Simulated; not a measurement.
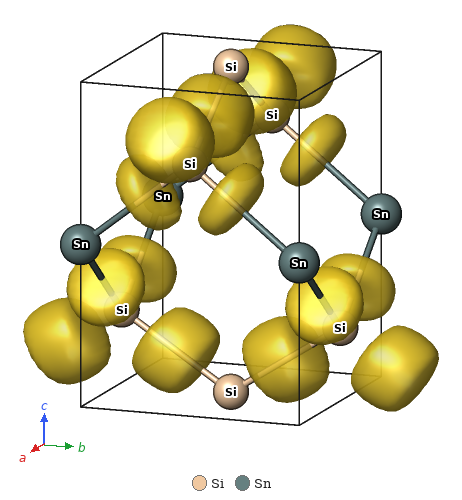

Figure 1: Si3Sn. Isosurface of the ELF at 0.75 (yellow), seen slightly off an axis. Only the valence region is drawn (cores and ρ < 0.01 e/Å³ removed). Sticks mark near contacts.

Space group P-4m2; a structure generated by program, which may or may not match a known phase.

All numbers below come from an electronic-structure code, DFT PBE, scalar-relativistic, plane waves, PAW.

### Describe the localisation domains.

The ELF exceeds this value in four regions between bonded Si–Si atoms (shared pairs) and four lobes of the valence shell of Si pointing towards Sn (polar bonds), counted in one cell of 4 atoms. Any copies at cell faces, edges or corners count once.

Values along some short contacts:
Si–Si (2.41 Å): the ELF peaks at about 0.95 between the atoms (localised, covalent bonding). Si–Sn (2.58 Å): the ELF peaks at about 0.90 in the valence shell of Si, 1.0 Å from its nucleus, and is about 0.75 at the midpoint.

Time and hardware: the PBE cell relaxation behind this (4 atoms in its input) needed 2 min (wall time) on one thread of Intel Xeon at 2.5 GHz (Skylake/Cascade Lake), with a peak memory of 0.44 GiB. The host was shared, so the time is rough. The program was a development build.
